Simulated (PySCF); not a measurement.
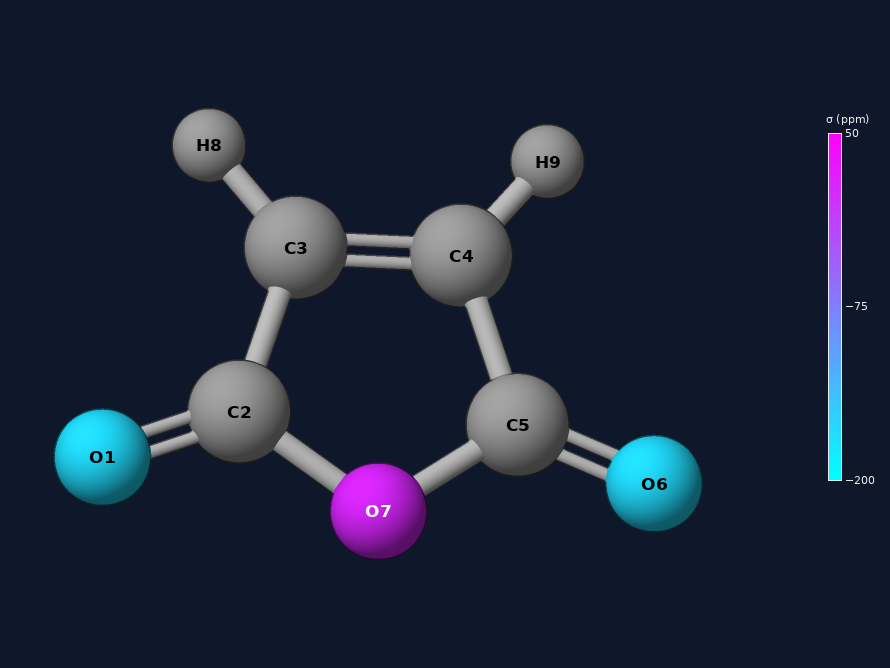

Atoms are coloured by their isotropic NMR shieldings (O only, the others grey). Computed geometry: PBE0-D3(BJ)/def2-SVP optimisation. No frequency run is at hand to confirm it as a minimum. Method: GIAO WP04/pcSseg-2 NMR shielding, non-relativistic, gas phase (PySCF 2.14.0).

List the isotropic NMR shieldings of the O atoms.

```json
{"atom": "O1", "σ (ppm)": "−166.5"}
{"atom": "O6", "σ (ppm)": "−166.5"}
{"atom": "O7", "σ (ppm)": "12.1"}
```

Cost: the WP04/pcSseg-2 NMR shielding run behind this (9 atoms in its input) needed 28 s of wall time on one thread (processor not recorded).
